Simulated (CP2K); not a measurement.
# CH6FNSn (SMILES [CH3][SnH]([NH2])[F]) at PBE/TZV2P-MOLOPT-PBE-GTH (core potential)

What is the energy change on altering one bond length of CH6FNSn at PBE/TZV2P-MOLOPT-PBE-GTH (core potential)? 

The results are computed with CP2K 2026.2.

### Step 1. Starting point

CH6FNSn has 10 atoms, charge 0, and is taken as a singlet. As SMILES, `[CH3][SnH]([NH2])[F]`. Geometry: relaxed at PBE0-D4/def2-TZVP. This is one conformer, not always the lowest.

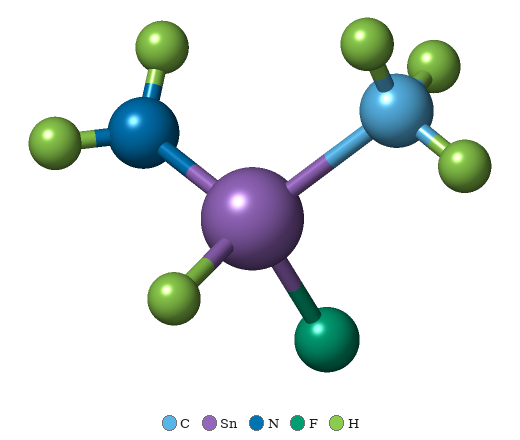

Viewed from a chosen angle; carbon blue, tin purple, nitrogen blue, fluorine teal, hydrogen green.

### Step 2. A single-point energy at PBE/TZV2P-MOLOPT-PBE-GTH (core potential)

calc.inp

```
&GLOBAL
  PROJECT calc
  RUN_TYPE ENERGY
  PRINT_LEVEL MEDIUM
&END GLOBAL

&FORCE_EVAL
  METHOD Quickstep
  &DFT
    BASIS_SET_FILE_NAME BASIS_MOLOPT_UZH
    POTENTIAL_FILE_NAME POTENTIAL_UZH
    # Quickstep
    &QS
      METHOD GPW
      EPS_DEFAULT 1.0E-10
    &END QS
    &MGRID
      CUTOFF 400
      REL_CUTOFF 50
      NGRIDS 4
    &END MGRID
    &POISSON
      PERIODIC NONE
      POISSON_SOLVER MULTIPOLE
    &END POISSON
    # self-consistent field
    &SCF
      SCF_GUESS ATOMIC
      EPS_SCF 1.0E-06
      MAX_SCF 80
      ADDED_MOS 5
      &DIAGONALIZATION
        ALGORITHM STANDARD
      &END DIAGONALIZATION
      &MIXING
        METHOD BROYDEN_MIXING
        ALPHA 0.3
        NBUFFER 8
      &END MIXING
    &END SCF
    # exchange and correlation
    &XC
      &XC_FUNCTIONAL PBE
      &END XC_FUNCTIONAL
    &END XC
    &PRINT
      &MOMENTS
        PERIODIC F
        REFERENCE COM
        MAX_MOMENT 1
      &END MOMENTS
      &MO ON
        ENERGIES T
        OCCUPATION_NUMBERS T
        NDIGITS 6
        &EACH
          QS_SCF 0
        &END EACH
        ADD_LAST NUMERIC
      &END MO
      &HIRSHFELD OFF
      &END HIRSHFELD
    &END PRINT
  &END DFT
  # atoms, cell and kinds
  &SUBSYS
    # vacuum box
    &CELL
      ABC 11.4 11 10.6
      PERIODIC NONE
    &END CELL
    &COORD
      C     -1.023300     1.186900     0.305600
      Sn    -0.012600    -0.424100    -0.632800
      N      1.522200    -1.085200     0.465800
      F     -1.308600    -1.855400    -0.593400
      H     -1.191500     0.935400     1.352900
      H     -0.432400     2.100700     0.242800
      H     -1.985300     1.342500    -0.181300
      H      0.413300    -0.329300    -2.280300
      H      1.719700    -0.610700     1.333200
      H      2.381600    -1.312000    -0.009700
    &END COORD
    &TOPOLOGY
      &CENTER_COORDINATES
      &END CENTER_COORDINATES
    &END TOPOLOGY
    &KIND C
      BASIS_SET TZV2P-MOLOPT-PBE-GTH-q4
      POTENTIAL GTH-PBE-q4
    &END KIND
    &KIND Sn
      BASIS_SET TZV2P-MOLOPT-PBE-GTH-q14
      POTENTIAL GTH-PBE-q14
    &END KIND
    &KIND N
      BASIS_SET TZV2P-MOLOPT-PBE-GTH-q5
      POTENTIAL GTH-PBE-q5
    &END KIND
    &KIND F
      BASIS_SET TZV2P-MOLOPT-PBE-GTH-q7
      POTENTIAL GTH-PBE-q7
    &END KIND
    &KIND H
      BASIS_SET TZV2P-MOLOPT-PBE-GTH-q1
      POTENTIAL GTH-PBE-q1
    &END KIND
  &END SUBSYS
&END FORCE_EVAL
```

Command:

```sh
$ OMP_NUM_THREADS=1 cp2k.psmp calc.inp > calc.out
```

What it wrote:

```text
CP2K| version string:                                       CP2K version 2026.2
 CP2K| Input file name                                                  calc.inp

 GLOBAL| Basis set file name                                    BASIS_MOLOPT_UZH
 GLOBAL| Potential file name                                       POTENTIAL_UZH
 GLOBAL| Coordinate file name                                      __STD_INPUT__
 GLOBAL| Method name                                                        CP2K
 GLOBAL| Project name                                                       calc
 GLOBAL| Run type                                                         ENERGY
 GLOBAL| FFT library                                                       FFTW3
 GLOBAL| Diagonalization library                                       ScaLAPACK
 GLOBAL| Global print level                                               MEDIUM
 GLOBAL| Total number of message passing processes                             1
 GLOBAL| Number of threads for this process                                    1
 GLOBAL| CPU model name                                                  UNKNOWN

 CELL| Volume [angstrom^3]:                                          1329.240000
 CELL| Vector a [angstrom]:      11.400     0.000     0.000   |a| =    11.400000
 CELL| Vector b [angstrom]:       0.000    11.000     0.000   |b| =    11.000000
 CELL| Vector c [angstrom]:       0.000     0.000    10.600   |c| =    10.600000
 CELL| Angle (b,c), alpha [degree]:                                    90.000000
 CELL| Angle (a,c), beta  [degree]:                                    90.000000
 CELL| Angle (a,b), gamma [degree]:                                    90.000000
 CELL| Numerically orthorhombic:                                             YES
 CELL| Periodicity                                                          NONE

 GENERATE|  Preliminary Number of Bonds generated:                             0
 GENERATE|  Achieved consistency in connectivity generation.

 PW_GRID| Information for grid number                                          1
 PW_GRID| Cutoff [a.u.]                                                     24.5
 PW_GRID| spherical cutoff:                                                   NO
 PW_GRID|   Bounds   1              0      49                Points:          50
 PW_GRID|   Bounds   2              0      49                Points:          50
 PW_GRID|   Bounds   3              0      49                Points:          50
 PW_GRID| Volume element (a.u.^3)  0.7176E-01     Volume (a.u.^3)      8970.1563
 PW_GRID| Grid span                                                    HALFSPACE

 DFT| Spin restricted Kohn-Sham (RKS) calculation                            RKS
 DFT| Multiplicity                                                             1
 DFT| Number of spin states                                                    1
 DFT| Charge                                                                   0
 DFT| Self-interaction correction (SIC)                                       NO
 DFT| Cutoffs: density                                              1.000000E-10
 DFT|          gradient                                             1.000000E-10
 DFT|          tau                                                  1.000000E-10
 DFT|          cutoff_smoothing_range                               0.000000E+00
 DFT| XC density smoothing                                                  NONE
 DFT| XC derivatives                                                          PW

 FUNCTIONAL| PBE:

 QS| Method:                                                                 GPW
 QS| Density plane wave grid type                        NON-SPHERICAL FULLSPACE
 QS| Number of grid levels:                                                    4
 QS| Density cutoff [a.u.]:                                                200.0
 QS| Multi grid cutoff [a.u.]: 1) grid level                               200.0
 QS|                           2) grid level                                66.7
 QS|                           3) grid level                                22.2
 QS|                           4) grid level                                 7.4
 QS| Grid level progression factor:                                          3.0
 QS| Relative density cutoff [a.u.]:                                        25.0
 QS| Interaction thresholds: eps_pgf_orb:                                1.0E-05
 QS|                         eps_filter_matrix:                          0.0E+00
 QS|                         eps_core_charge:                            1.0E-12
 QS|                         eps_rho_gspace:                             1.0E-10
 QS|                         eps_rho_rspace:                             1.0E-10
 QS|                         eps_gvg_rspace:                             1.0E-05
 QS|                         eps_ppl:                                    1.0E-02
 QS|                         eps_ppnl:                                   1.0E-07

 ATOMIC KIND INFORMATION

  1. Atomic kind: C                                     Number of atoms:       1

     Orbital Basis Set                                   TZV2P-MOLOPT-PBE-GTH-q4

       Number of orbital shell sets:                                           1
       Number of orbital shells:                                               9
       Number of primitive Cartesian functions:                                5
[... 167 lines left out ...]
  Step     Update method      Time    Convergence         Total energy    Change
[... 1 line left out ...]
  Decoupling Energy:                                               0.0000040235
[... 1 line left out ...]
  Decoupling Energy:                                               0.0000042277
[... 1 line left out ...]
  Decoupling Energy:                                               0.0000357096
[... 1 line left out ...]
  Decoupling Energy:                                               0.0001328328
[... 1 line left out ...]
  Decoupling Energy:                                               0.0001839312
[... 1 line left out ...]
  Decoupling Energy:                                               0.0002268890
[... 1 line left out ...]
  Decoupling Energy:                                               0.0003067921
[... 1 line left out ...]
  Decoupling Energy:                                               0.0003468295
[... 1 line left out ...]
  Decoupling Energy:                                               0.0003747729
[... 1 line left out ...]
  Decoupling Energy:                                               0.0003781958
[... 1 line left out ...]
  Decoupling Energy:                                               0.0003782828
[... 1 line left out ...]
  Decoupling Energy:                                               0.0003767864
[... 1 line left out ...]
  Decoupling Energy:                                               0.0003754801
[... 1 line left out ...]
  Decoupling Energy:                                               0.0003749483
[... 1 line left out ...]
  Decoupling Energy:                                               0.0003749279
[... 1 line left out ...]
  Decoupling Energy:                                               0.0003749669
[... 1 line left out ...]
  Decoupling Energy:                                               0.0003750585
[... 1 line left out ...]
  Decoupling Energy:                                               0.0003751464
[... 1 line left out ...]
  Decoupling Energy:                                               0.0003751627
[... 1 line left out ...]
  Decoupling Energy:                                               0.0003751261
[... 1 line left out ...]
  Decoupling Energy:                                               0.0003751060
[... 1 line left out ...]
  Decoupling Energy:                                               0.0003751009
[... 1 line left out ...]
  Decoupling Energy:                                               0.0003750961
[... 1 line left out ...]
  Decoupling Energy:                                               0.0003750934
[... 1 line left out ...]
  Decoupling Energy:                                               0.0003750919
[... 2 lines left out ...]
  *** SCF run converged in    25 steps ***

  Electronic density on regular grids:        -36.0000000516       -0.0000000516
  Core density on regular grids:               35.9999999977       -0.0000000023
  Total charge density on r-space grids:       -0.0000000539
  Total charge density g-space grids:          -0.0000000539

  Overlap energy of the core charge distribution:               0.00000122017369
  Self energy of the core charge distribution:               -218.32628000583887
  Core Hamiltonian energy:                                     64.58054199342983
  Hartree energy:                                              62.11754313927374
  Exchange-correlation energy:                                -19.35853722373465

  Total energy:                                              -110.98673087669624

 MO| EIGENVALUES AND OCCUPATION NUMBERS
 MO|
 MO|  Index      Eigenvalue [a.u.]        Eigenvalue [eV]             Occupation
 MO|      1              -1.027212             -27.951872               2.000000
 MO|      2              -0.966217             -26.292100               2.000000
 MO|      3              -0.962514             -26.191336               2.000000
[... 19 lines of this table left out ...]
 MO|     23               0.060833               1.655351               0.000000
 MO| Sum:                                                              36.000000
 MO| E(Fermi):           -0.222300 a.u.         -6.049080 eV
 MO| Band gap:            0.183914 a.u.          5.004554 eV

 !-----------------------------------------------------------------------------!
                     Mulliken Population Analysis

 #  Atom  Element  Kind  Atomic population                           Net charge
       1     C        1          4.054819                             -0.054819
       2     Sn       2         13.005530                              0.994470
       3     N        3          5.448516                             -0.448516
[... 6 lines of this table left out ...]
      10     H        5          0.926307                              0.073693
 # Total charge                             36.000000                  0.000000

 !-----------------------------------------------------------------------------!

 ELECTRIC/MAGNETIC MOMENTS
  Reference Point [Bohr]             10.21428742      9.22232199     10.04879229
  Charges
    Electronic=    -36.00000000    Core=    36.00000000    Total=     0.00000000
  Dipoles are based on the traditional operator.
  Dipole moment [Debye]
    X=  0.1973749E+01 Y=  0.3298869E+01 Z=  0.3324905E+00  Total=      3.8585973

 ENERGY| Total FORCE_EVAL ( QS ) energy [hartree]           -110.986730876696242

 MEMORY| Estimated peak process memory [MiB]                                1770

 -------------------------------------------------------------------------------
 ----                             MULTIGRID INFO                            ----
 -------------------------------------------------------------------------------
 count for grid        1:         110477          cutoff [a.u.]          200.00
 count for grid        2:          60669          cutoff [a.u.]           66.67
 count for grid        3:          31747          cutoff [a.u.]           22.22
 count for grid        4:          12681          cutoff [a.u.]            7.41
 total gridlevel count  :         215574

 -------------------------------------------------------------------------------
 -                                                                             -
 -                                T I M I N G                                  -
 -                                                                             -
 -------------------------------------------------------------------------------
 SUBROUTINE                       CALLS  ASD         SELF TIME        TOTAL TIME
                                MAXIMUM       AVERAGE  MAXIMUM  AVERAGE  MAXIMUM
 CP2K                                 1  1.0    0.126    0.126   54.519   54.519
 qs_energies                          1  2.0    0.000    0.000   53.711   53.711
 scf_env_do_scf                       1  3.0    0.000    0.000   52.834   52.834
 scf_env_do_scf_inner_loop           25  4.0    0.002    0.002   52.834   52.834
 qs_ks_update_qs_env                 25  5.0    0.000    0.000   38.919   38.919
 rebuild_ks_matrix                   25  6.0    0.000    0.000   38.916   38.916
 qs_ks_build_kohn_sham_matrix        25  7.0    0.003    0.003   38.916   38.916
 qs_vxc_create                       25  8.0    0.000    0.000   29.902   29.902
 xc_vxc_pw_create                    25  9.0    0.294    0.294   29.902   29.902
 fft_wrap_pw1pw2                    455 10.1    0.008    0.008   27.729   27.729
 fft_wrap_pw1pw2_200                302 11.4    3.285    3.285   26.902   26.902
 xc_rho_set_and_dset_create          25 10.0    0.203    0.203   18.572   18.572
 xc_pw_derive                       150 11.0    0.002    0.002   14.805   14.805
 fft3d_s                            456 12.1   14.006   14.006   14.013   14.013
 xc_functional_eval                  25 11.0    0.000    0.000   12.317   12.317
 -------------------------------------------------------------------------------

 -------------------------------------------------------------------------------
```

It took 55 s on 1 thread of Arm Neoverse V1, shared host; peak memory 1.8 GiB.

(Continued in part 2 of 2.)
